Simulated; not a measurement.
# F on Mo(100): change of the work function

Wanted: Δφ(θ) for F/Mo(100), starting from the hollow site.

Main program and level: unnamed code; plane-wave DFT, PBE, built-in PAW.

### Step 1. Set-up

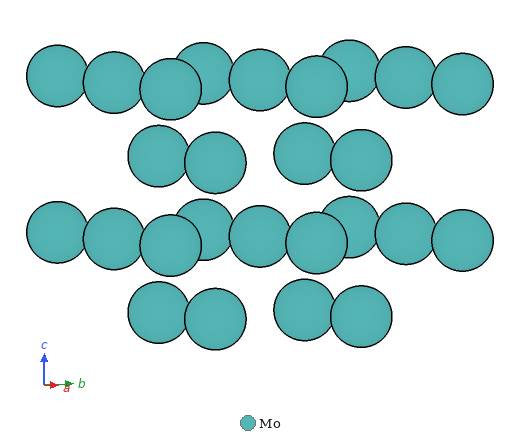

Start, viewed from the side, with the c axis up; molybdenum teal. 2×2×1 cells are drawn. Some periodic images of atoms are drawn too.

The cell holds 4 atoms: 4 Mo. Cell: a = 3.150 Å, b = 3.150 Å, c = 22.725 Å, α = 90.0°, β = 90.0°, γ = 90.0°. Vacuum lies along c.

### Step 2. The clean slab

The bare slab comes first, as the zero from which every change is counted. The two lowest layers are held at bulk places and the upper ones relax. The dipole correction removes the false field that a one-sided slab makes across the periodic vacuum, so each face gets a flat vacuum level of its own.

input.yaml reads:

```yaml
crystal:
  lattice:
    - [3.15, 0.0, 0.0]
    - [0.0, 3.15, 0.0]
    - [0.0, 0.0, 22.725]
  atoms:
    - { symbol: Mo, position: [0.5, 0.5, 0.396039604] }
    - { symbol: Mo, position: [0.0, 0.0, 0.4653465347] }
    - { symbol: Mo, position: [0.5, 0.5, 0.5346534653] }
    - { symbol: Mo, position: [0.0, 0.0, 0.603960396] }
kpoints:
  mp_grid: { grid: [12, 12, 1] }
hamiltonian:
  xc: pbe
scf:
  occupations: { method: fermi_dirac, width: 0.1 }
  convergence: { dr2_threshold: 1.0e-08 }
efield:
  axis: 3
  dipole_correction: true
  ramp_position: 0.97
  ramp_width: 0.06
relax:
  f_tol: 0.02
  max_steps: 60
  constraints: [{ sites: [0, 1] }]
output:
  write_potential: true
  write_density: true
  volumetric_format: npy
```

On the command line:

```console
$ dft run input.yaml --threads 4 --pin off --max-ram 16384MiB --backend cpu --events-out ev --progress --plain --runs-dir out
```

Numbers of over 12 decimals in the logs are rounded to 6 here.

The log of the run:

```text
Engine: dft, aarch64-unknown-linux-gnu
Pseudopotentials: kind: paw
Pseudopotential: Mo, paw, valence charge 14, recommended cutoff 420 eV (normal), Mo.paw
Functional definition: PBE
  parameter kappa = 0.804
  parameter beta = 0.066725
  exchange = pbe_x(kappa = kappa, mu = beta*pi^2/3)
  correlation = pbe_c(beta = beta)
Crystal: 4 atoms, lattice volume = 225.489 Å³
Basis set: ecut = 420 eV, 4451 PW (Γ), exchange–correlation on 48×48×320 points (8 copies of the dense FFT grid, shifted against one another)
Bands: 34, of which v1, the nominal top of the filled ones, is band 28 counted from 1 (27 counted from 0)
Symmetry: 8 space group operations
k-points: 28 of 144
Non-local potential: Mo, projectors of the file, l = 0: 3, l = 1: 2, l = 2: 2, l = 3: 1
PAW form: soft (Blöchl's): semilocal exchange-correlation on the pseudo side does not see the compensation charge
PAW one-centre angular grid: Mo, 590 points (default); XC on 64 Gauss nodes
Initial density: superposition of atomic densities (neutral atoms: chi_scale 0, normalization atom), corrected by the library's trained network
Initial wavefunctions: pseudopotential atomic-orbital guess
Functional: x = pbe(κ = 0.804, μ = 0.219515), c = pbe(β = 0.066725)
SCF iter   1: F=—  HF=-19819.857183 eV  |F-HF|=—  |Δ(HF+E_count)|=         —  Δρ=6.46e-3  dr2=1.68e-1  ethr=1.77e-3  p=0.000 e·Å  D=5.31e-14 V/Å  ΔV_dip=-0.00 eV  dr2_dipole=4.23e-8  V_vac-E_F(+/−)=4.13/4.13 eV  ⟨swp⟩=7.9  Hψ=4534  notcnv=0
efield: sawtooth ramp at fractional position 0.9700 (set: `efield.ramp_position`, or a place that a band, a saddle search or an elastic batch's reference lends), width 0.0600; the density the first Hamiltonian is built on has a dipole p = 0.000 e·Å; the dipole correction subtracts the counter field D = 5.31e-14 V/Å, which shifts the + side's vacuum level by -0.00 eV against the − side's; the planar-averaged density in the ramp window peaks in size at 6.3e-6 e/Å³
preconditioner: auto → LDOS  [metal: Δε(μ)=0.004 eV  Ē_g=3.404 eV  σ=0.100 eV  W_gap=0.01  n_scr=42 (ndim 8)  ℏωp=12.1 eV  f_vac=0.620  D(μ)=5.04/eV (n_scr^D=18)  β→1.0]
SCF iter   2: F=—  HF=-19819.835507 eV  |F-HF|=—  |Δ(HF+E_count)|=   2.17e-2  Δρ=3.81e-3  dr2=6.65e-2  ethr=2.99e-4  p=-0.000 e·Å  D=-4.00e-6 V/Å  ΔV_dip=0.00 eV  dr2_dipole=5.03e-8  V_vac-E_F(+/−)=3.88/3.88 eV  ⟨swp⟩=2.1  Hψ=1706  notcnv=0
SCF iter   3: F=—  HF=-19819.832402 eV  |F-HF|=—  |Δ(HF+E_count)|=   3.10e-3  Δρ=9.68e-4  dr2=4.70e-3  ethr=1.19e-4  p=0.000 e·Å  D=4.44e-7 V/Å  ΔV_dip=-0.00 eV  dr2_dipole=8.26e-9  V_vac-E_F(+/−)=3.92/3.92 eV  ⟨swp⟩=2.0  Hψ=1362  notcnv=0
SCF iter   4: F=—  HF=-19819.832390 eV  |F-HF|=—  |Δ(HF+E_count)|=   1.28e-5  Δρ=2.83e-4  dr2=4.47e-4  ethr=8.39e-6  p=0.000 e·Å  D=1.14e-6 V/Å  ΔV_dip=-0.00 eV  dr2_dipole=1.89e-12  V_vac-E_F(+/−)=3.88/3.88 eV  ⟨swp⟩=2.2  Hψ=1282  notcnv=0
SCF iter   5: F=—  HF=-19819.832356 eV  |F-HF|=—  |Δ(HF+E_count)|=   3.39e-5  Δρ=7.75e-5  dr2=1.80e-5  ethr=7.98e-7  p=0.000 e·Å  D=1.07e-6 V/Å  ΔV_dip=-0.00 eV  dr2_dipole=2.30e-11  V_vac-E_F(+/−)=3.87/3.87 eV  ⟨swp⟩=2.6  Hψ=1580  notcnv=0
SCF iter   6: F=—  HF=-19819.832363 eV  |F-HF|=—  |Δ(HF+E_count)|=   7.48e-6  Δρ=2.58e-5  dr2=3.87e-6  ethr=3.22e-8  p=0.000 e·Å  D=6.49e-7 V/Å  ΔV_dip=-0.00 eV  dr2_dipole=3.10e-11  V_vac-E_F(+/−)=3.87/3.87 eV  ⟨swp⟩=2.8  Hψ=1817  notcnv=0
SCF iter   7: F=—  HF=-19819.832426 eV  |F-HF|=—  |Δ(HF+E_count)|=   6.27e-5  Δρ=7.78e-6  dr2=1.65e-7  ethr=6.91e-9  p=0.000 e·Å  D=3.86e-7 V/Å  ΔV_dip=-0.00 eV  dr2_dipole=2.72e-12  V_vac-E_F(+/−)=3.87/3.87 eV  ⟨swp⟩=2.1  Hψ=1328  notcnv=0
SCF iter   8: F=—  HF=-19819.832426 eV  |F-HF|=—  |Δ(HF+E_count)|=   2.54e-7  Δρ=2.79e-6  dr2=1.63e-8  ethr=2.94e-10  p=0.000 e·Å  D=2.09e-7 V/Å  ΔV_dip=-0.00 eV  dr2_dipole=4.63e-13  V_vac-E_F(+/−)=3.87/3.87 eV  ⟨swp⟩=2.8  Hψ=1941  notcnv=0
SCF iter   9: F=-19819.832426 eV  HF=-19819.832426 eV  |F-HF|=1.78e-9  |Δ(HF+E_count)|=   7.14e-8  Δρ=7.77e-7  dr2=2.00e-9  ethr=1.79e-11  p=0.000 e·Å  D=7.87e-8 V/Å  ΔV_dip=-0.00 eV  dr2_dipole=1.30e-14  V_vac-E_F(+/−)=3.87/3.87 eV  ⟨swp⟩=10.3  Hψ=6762  notcnv=0
SCF 1 converged in 9 iterations: F = -19819.832426 eV  dr2 = 2.00e-9
  greatest PAW one-centre occupation: 0.998 electrons in one spin orbital (limit 2), on the Mo atom at site 3 (counted from 0), in its partial waves of l = 0
relax step   1: F+E_penalty+E_count = -19819.83242618 eV  Δ(F+E_penalty+E_count) = +0.000e0 eV  max|allowed force component| = 1.563e0 eV/Å  Δτ_max = 0.0000 Å  (9 SCF iters, accepted)
Initial density: handed on by an earlier stage of this run
Initial wavefunctions: those handed on with the density
iter 1 solved again at ethr=1.37e-3 eV; its pass at ethr=3.10e-3 eV (dr2=7.67e-1 eV) is discarded
SCF iter   1: F=—  HF=-19819.972387 eV  |F-HF|=—  |Δ(HF+E_count)|=         —  Δρ=1.17e-2  dr2=8.97e-1  ethr=1.37e-3  p=0.000 e·Å  D=2.00e-6 V/Å  ΔV_dip=-0.00 eV  dr2_dipole=1.48e-1  V_vac-E_F(+/−)=3.95/3.95 eV  ⟨swp⟩=1.7  Hψ=3994  notcnv=0
efield: sawtooth ramp at fractional position 0.9700 (set: `efield.ramp_position`, or a place that a band, a saddle search or an elastic batch's reference lends), width 0.0600; the density the first Hamiltonian is built on has a dipole p = 0.000 e·Å; the dipole correction subtracts the counter field D = 2.00e-6 V/Å, which shifts the + side's vacuum level by -0.00 eV against the − side's; the planar-averaged density in the ramp window peaks in size at 3.6e-6 e/Å³
preconditioner: auto → LDOS  [metal: Δε(μ)=0.032 eV  Ē_g=3.589 eV  σ=0.100 eV  W_gap=0.08  n_scr=42 (ndim 8)  ℏωp=12.1 eV  f_vac=0.627  D(μ)=4.75/eV (n_scr^D=14)  β→1.0]
SCF iter   2: F=—  HF=-19819.959709 eV  |F-HF|=—  |Δ(HF+E_count)|=   1.27e-2  Δρ=6.99e-3  dr2=2.69e-1  ethr=1.37e-3  p=0.002 e·Å  D=1.33e-3 V/Å  ΔV_dip=-0.03 eV  dr2_dipole=5.55e-5  V_vac-E_F(+/−)=3.83/3.86 eV  ⟨swp⟩=2.6  Hψ=1633  notcnv=0
SCF iter   3: F=—  HF=-19819.938875 eV  |F-HF|=—  |Δ(HF+E_count)|=   2.08e-2  Δρ=3.48e-3  dr2=6.96e-2  ethr=4.81e-4  p=-0.001 e·Å  D=-5.15e-4 V/Å  ΔV_dip=0.01 eV  dr2_dipole=7.95e-4  V_vac-E_F(+/−)=3.89/3.88 eV  ⟨swp⟩=2.3  Hψ=1716  notcnv=0
SCF iter   4: F=—  HF=-19819.932358 eV  |F-HF|=—  |Δ(HF+E_count)|=   6.52e-3  Δρ=5.12e-4  dr2=1.23e-3  ethr=1.24e-4  p=-0.001 e·Å  D=-4.45e-4 V/Å  ΔV_dip=0.01 eV  dr2_dipole=5.08e-6  V_vac-E_F(+/−)=3.88/3.87 eV  ⟨swp⟩=2.0  Hψ=1281  notcnv=0
SCF iter   5: F=—  HF=-19819.932189 eV  |F-HF|=—  |Δ(HF+E_count)|=   1.69e-4  Δρ=2.46e-4  dr2=3.81e-4  ethr=2.19e-6  p=-0.000 e·Å  D=-3.42e-4 V/Å  ΔV_dip=0.01 eV  dr2_dipole=1.77e-5  V_vac-E_F(+/−)=3.88/3.87 eV  ⟨swp⟩=2.1  Hψ=1355  notcnv=0
[...]
SCF iter   4: F=—  HF=-19819.995783 eV  |F-HF|=—  |Δ(HF+E_count)|=   8.35e-4  Δρ=1.70e-4  dr2=7.94e-5  ethr=1.71e-5  p=0.002 e·Å  D=1.50e-3 V/Å  ΔV_dip=-0.03 eV  dr2_dipole=3.57e-8  V_vac-E_F(+/−)=3.83/3.87 eV  ⟨swp⟩=2.1  Hψ=1234  notcnv=0
SCF iter   5: F=—  HF=-19819.995790 eV  |F-HF|=—  |Δ(HF+E_count)|=   7.81e-6  Δρ=6.33e-5  dr2=2.25e-5  ethr=1.42e-7  p=0.002 e·Å  D=1.35e-3 V/Å  ΔV_dip=-0.03 eV  dr2_dipole=2.56e-6  V_vac-E_F(+/−)=3.83/3.86 eV  ⟨swp⟩=2.6  Hψ=1573  notcnv=0
SCF iter   6: F=—  HF=-19819.995792 eV  |F-HF|=—  |Δ(HF+E_count)|=   1.58e-6  Δρ=2.10e-5  dr2=1.94e-6  ethr=4.01e-8  p=0.002 e·Å  D=1.32e-3 V/Å  ΔV_dip=-0.03 eV  dr2_dipole=1.27e-7  V_vac-E_F(+/−)=3.83/3.86 eV  ⟨swp⟩=2.1  Hψ=1228  notcnv=0
SCF iter   7: F=—  HF=-19819.995852 eV  |F-HF|=—  |Δ(HF+E_count)|=   6.03e-5  Δρ=5.32e-6  dr2=1.22e-7  ethr=3.46e-9  p=0.002 e·Å  D=1.32e-3 V/Å  ΔV_dip=-0.03 eV  dr2_dipole=4.36e-9  V_vac-E_F(+/−)=3.83/3.86 eV  ⟨swp⟩=2.4  Hψ=1589  notcnv=0
SCF iter   8: F=—  HF=-19819.995852 eV  |F-HF|=—  |Δ(HF+E_count)|=   1.00e-7  Δρ=1.60e-6  dr2=1.75e-8  ethr=2.18e-10  p=0.002 e·Å  D=1.31e-3 V/Å  ΔV_dip=-0.03 eV  dr2_dipole=3.63e-9  V_vac-E_F(+/−)=3.83/3.86 eV  ⟨swp⟩=2.8  Hψ=1764  notcnv=0
SCF iter   9: F=-19819.995852 eV  HF=-19819.995852 eV  |F-HF|=9.71e-10  |Δ(HF+E_count)|=   8.04e-9  Δρ=5.20e-7  dr2=1.68e-9  ethr=1.79e-11  p=0.002 e·Å  D=1.32e-3 V/Å  ΔV_dip=-0.03 eV  dr2_dipole=8.97e-13  V_vac-E_F(+/−)=3.83/3.86 eV  ⟨swp⟩=9.5  Hψ=6427  notcnv=0
SCF 3 converged in 9 iterations: F = -19819.995852 eV  dr2 = 1.68e-9
relax step   3: F+E_penalty+E_count = -19819.99585247 eV  Δ(F+E_penalty+E_count) = -6.360e-2 eV  max|allowed force component| = 3.074e-2 eV/Å  Δτ_max = 0.0603 Å  (9 SCF iters, accepted)
SCF iter   1: F=—  HF=-19819.996165 eV  |F-HF|=—  |Δ(HF+E_count)|=         —  Δρ=8.57e-4  dr2=8.98e-3  ethr=9.06e-5  p=0.002 e·Å  D=1.32e-3 V/Å  ΔV_dip=-0.03 eV  dr2_dipole=1.81e-3  V_vac-E_F(+/−)=3.83/3.86 eV  ⟨swp⟩=1.9  Hψ=1536  notcnv=0
efield: sawtooth ramp at fractional position 0.9700 (set: `efield.ramp_position`, or a place that a band, a saddle search or an elastic batch's reference lends), width 0.0600; the density the first Hamiltonian is built on has a dipole p = 0.002 e·Å; the dipole correction subtracts the counter field D = 1.32e-3 V/Å, which shifts the + side's vacuum level by -0.03 eV against the − side's; the planar-averaged density in the ramp window peaks in size at 1.1e-6 e/Å³
preconditioner: auto → LDOS  [metal: Δε(μ)=0.033 eV  Ē_g=3.506 eV  σ=0.100 eV  W_gap=0.08  n_scr=42 (ndim 8)  ℏωp=12.1 eV  f_vac=0.625  D(μ)=4.83/eV (n_scr^D=14)  β→1.0]
SCF iter   2: F=—  HF=-19819.996021 eV  |F-HF|=—  |Δ(HF+E_count)|=   1.44e-4  Δρ=5.39e-4  dr2=2.47e-3  ethr=1.60e-5  p=0.001 e·Å  D=1.04e-3 V/Å  ΔV_dip=-0.02 eV  dr2_dipole=2.34e-5  V_vac-E_F(+/−)=3.84/3.86 eV  ⟨swp⟩=1.2  Hψ=1182  notcnv=0
SCF iter   3: F=—  HF=-19819.995899 eV  |F-HF|=—  |Δ(HF+E_count)|=   1.22e-4  Δρ=2.39e-4  dr2=4.91e-4  ethr=4.40e-6  p=0.002 e·Å  D=1.20e-3 V/Å  ΔV_dip=-0.03 eV  dr2_dipole=2.95e-5  V_vac-E_F(+/−)=3.83/3.86 eV  ⟨swp⟩=2.0  Hψ=1265  notcnv=0
SCF iter   4: F=—  HF=-19819.995857 eV  |F-HF|=—  |Δ(HF+E_count)|=   4.24e-5  Δρ=3.09e-5  dr2=3.13e-6  ethr=8.78e-7  p=0.002 e·Å  D=1.22e-3 V/Å  ΔV_dip=-0.03 eV  dr2_dipole=6.45e-9  V_vac-E_F(+/−)=3.83/3.86 eV  ⟨swp⟩=2.3  Hψ=1244  notcnv=0
SCF iter   5: F=—  HF=-19819.995925 eV  |F-HF|=—  |Δ(HF+E_count)|=   6.88e-5  Δρ=1.41e-5  dr2=1.17e-6  ethr=5.58e-9  p=0.002 e·Å  D=1.24e-3 V/Å  ΔV_dip=-0.03 eV  dr2_dipole=4.04e-8  V_vac-E_F(+/−)=3.83/3.86 eV  ⟨swp⟩=3.4  Hψ=1792  notcnv=0
SCF iter   6: F=—  HF=-19819.995926 eV  |F-HF|=—  |Δ(HF+E_count)|=   2.80e-7  Δρ=5.13e-6  dr2=1.86e-7  ethr=2.09e-9  p=0.002 e·Å  D=1.28e-3 V/Å  ΔV_dip=-0.03 eV  dr2_dipole=5.71e-10  V_vac-E_F(+/−)=3.83/3.86 eV  ⟨swp⟩=2.1  Hψ=1172  notcnv=0
SCF iter   7: F=—  HF=-19819.995926 eV  |F-HF|=—  |Δ(HF+E_count)|=   5.30e-8  Δρ=1.57e-6  dr2=1.27e-8  ethr=3.32e-10  p=0.002 e·Å  D=1.30e-3 V/Å  ΔV_dip=-0.03 eV  dr2_dipole=2.23e-9  V_vac-E_F(+/−)=3.83/3.86 eV  ⟨swp⟩=2.1  Hψ=1377  notcnv=0
SCF iter   8: F=-19819.995926 eV  HF=-19819.995926 eV  |F-HF|=1.34e-9  |Δ(HF+E_count)|=   1.53e-8  Δρ=7.40e-7  dr2=3.55e-9  ethr=1.79e-11  p=0.002 e·Å  D=1.31e-3 V/Å  ΔV_dip=-0.03 eV  dr2_dipole=4.23e-10  V_vac-E_F(+/−)=3.83/3.86 eV  ⟨swp⟩=9.5  Hψ=6468  notcnv=0
SCF 4 converged in 8 iterations: F = -19819.995926 eV  dr2 = 3.55e-9
relax step   4: F+E_penalty+E_count = -19819.99592565 eV  Δ(F+E_penalty+E_count) = -7.318e-5 eV  max|allowed force component| = 1.546e-2 eV/Å  Δτ_max = 0.0082 Å  (8 SCF iters, accepted)
NSCF: frozen V_eff on 28 k-points
the band table was solved once a step of the walk had ended and its energy, with any forces and stress, was formed, with the checks that follow a solve (4367 applications of the Hamiltonian). They found nothing against the state; the energy, forces and stress were not computed again (output.eigenvalues in the input reference)
WARN: The output density's exchange-correlation potential varies sharply where the density is thin. Do not read a vacuum level from v_tot or v_xc, or from such a field of the output density. On a cell that repeats whose density bears no net charge and no dipole along the vacuum's axis use v_es (v_loc + v_h of the components); under efield.dipole_correction with no amplitude use v_es + v_field, which holds any externa [...]
SCF converged after 8 iterations
Free energy (F): -19819.995926 eV
Harris-Foulkes:  -19819.995926 eV  (|F-HF|=1.34e-9)
Internal energy: -19819.831584 eV  (E = F + TS)
E sigma→0 (E₀):  -19819.913755 eV
Entropy (-TS):   -0.164342 eV (-41.086 meV/atom)
Fermi energy:    3.091665 eV
Dipole field:    D = 0.001336 V/Å  (p = 0.001665 e·Å, saw-weighted, corrected)
Work function:   Φ+ = 3.8304 eV   Φ− = 3.8607 eV
Levels:          The Fermi level and band energies are counted from a zero that moves with the ramp; work functions are not
--- Per-component energies (eV) ---
  E_band       = -1200.370314
  E_kinetic    = 1757.431237
  E_local      = -61048.384503  (includes V_loc(G=0)·N_el)
  E_nonlocal   = 576.034451
  E_hartree    = 29500.156884
  E_xc         = -728.348904
  E_vxc        = -908.366798  (∫ρ·V_xc dr)
  E_paw        = -12806.173053  (= ΣΔE_a)
  E_vpaw       = -577.392229  (= ΣTr[D̂ρ^β])
  E_aug_tail   = 0.000173  (compensation charges beyond the density's cutoff)
  E_efield     = 0.000001  (sawtooth field / dipole correction)
  E_vefield    = 0.001109  (∫n·V_field dr)
  E_ewald      = 22929.452132
  E_smearing   = -0.164342  (= −TS)
  E_closure    = -0.000000  (closes the sum)
  Σ components = -19819.995926   (vs F -19819.995926, Δ=0.00e0)
--- Forces (eV/Å), atoms counted from 1 ---
  atom   1  Mo     0.00000000     0.00000000     1.65152032
  atom   2  Mo    -0.00000000    -0.00000000    -1.62582730
  atom   3  Mo    -0.00000000     0.00000000    -0.01546452
  atom   4  Mo    -0.00000000    -0.00000000    -0.01025982
  max |Σ_I F_I| component: 3.13e-5 eV/Å
--- Band table (eV; the first three rows and the last of 28) ---
  k-point 0: bands = [... 24 lower, 2.2590, 2.3854, 2.7744, 2.7744, 2.9609, 3.1738, 3.5683, 4.0581, ... 2 higher]
  k-point 1: bands = [... 24 lower, 2.1366, 2.5640, 2.6745, 2.8675, 3.0661, 3.2840, 3.3118, 4.2016, ... 2 higher]
  k-point 2: bands = [... 24 lower, 1.7856, 2.4339, 2.6427, 2.8755, 3.0846, 3.3152, 3.7837, 4.2707, ... 2 higher]
  k-point 27: bands = [... 24 lower, 2.0985, 2.0985, 4.6522, 4.7294, 4.7294, 4.7682, 5.2975, 5.5297, ... 2 higher]
--- Relaxed structure (4 steps of the walk, 4 accepted, 0 SCFs on fresh bases) ---
  F+E_penalty+E_count = -19819.99592565 eV   max|allowed force component| = 1.546e-2 eV/Å
  atoms:
    - { symbol: Mo, position: [0.500000, 0.500000, 0.396039604] }
    - { symbol: Mo, position: [0.0, 0.0, 0.4653465347] }
    - { symbol: Mo, position: [0.500000, 0.500000, 0.537601] }
    - { symbol: Mo, position: [-7.781659398498363e-18, 0, 0.598409] }
```

It took 18 s on 4 threads of Arm Neoverse V1, shared host; peak memory 0.57 GiB; 70 s of CPU time.

The steps of the relaxation:

```csv
step,energy less that of the first step (eV),largest force component (eV/Å)
1,0.0000,1.5631
2,-0.0998,1.2124
3,-0.1634,0.0307
4,-0.1635,0.0155
```

Forces are held to the 8 operations that the run works with; a distortion that breaks them can't arise in this run.

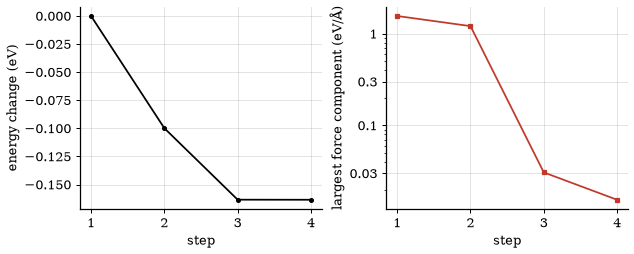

Energy and largest force along the relaxation.

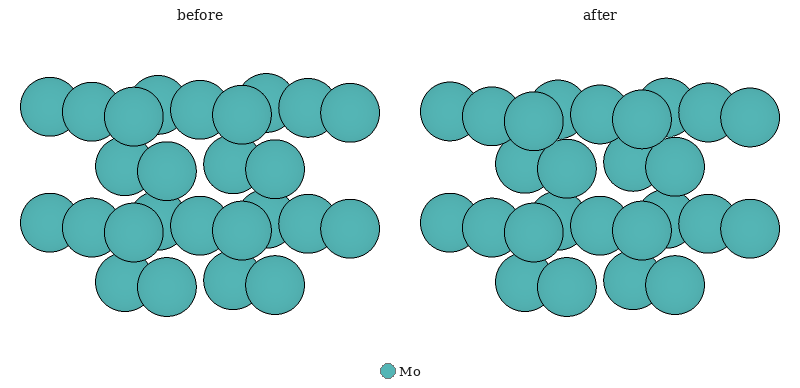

The structure before and after the relaxation, drawn at the same scale.

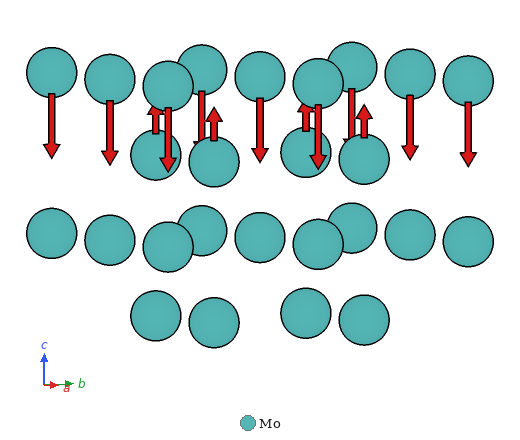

Displacements in the relaxation, exaggerated; the longest in the cell stands for 0.13 Å. 2×2×1 cells are drawn. Some periodic images of atoms are drawn too.

The atoms that moved most (Å):

```csv
atom,dx,dy,dz,length
Mo4,0.000,0.000,-0.126,0.126
Mo3,0.000,0.000,0.067,0.067
```

Final coordinates:

```xyz
4
Lattice="3.1500 0.0000 0.0000 0.0000 3.1500 0.0000 0.0000 0.0000 22.7250" Properties=species:S:1:pos:R:3
Mo    1.5750    1.5750    9.0000
Mo    0.0000    0.0000   10.5750
Mo    1.5750    1.5750   12.2170
Mo    0.0000    0.0000   13.5988
```

Numbers from this step:

| Quantity | Value |
| --- | --- |
| energy at zero smearing | -19819.9138 eV |
| work function, upper face | 3.830 eV |
| work function, lower face | 3.861 eV |
| dipole along the normal | 0.001665 e·Å |
| step between the vacuum levels | -0.03036 eV |

Running mean over 1.575 Å of the planar mean; the ramp of the sawtooth is left out. The electron's electrostatic potential energy less the Fermi level by z:

```csv
z (Å),electron's electrostatic potential energy less the Fermi level (eV)
4,3.86
6,3.78
8,-2.54
10,-12.3
12,-12.7
14,-9.24
16,3.54
18,3.83
```

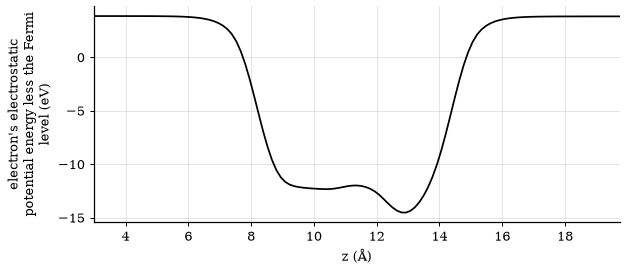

Electron's electrostatic potential energy less the Fermi level against z.

The relaxation took 4 steps and lowered the energy by 0.16 eV; the largest force on the free atoms ends at 0.015 eV/Å.

The work function of the upper face is 3.83 eV.

[end of part 1 of 4]

[Logs are printed without paths, hosts, clocks, repeated set-up lines and the standing remarks that a program may print on its own settings, such as how far it seeks lower states.]

[Hosts, paths, dates, database ids (printed as entryN), source tags and the programs' standing remarks are cut or masked in the printed files.]

[Maps of the electrostatic potential energy from the program leave out the sawtooth potential of an applied field or a dipole correction, so their vacuum need not be flat; planar profiles and work functions include it.]
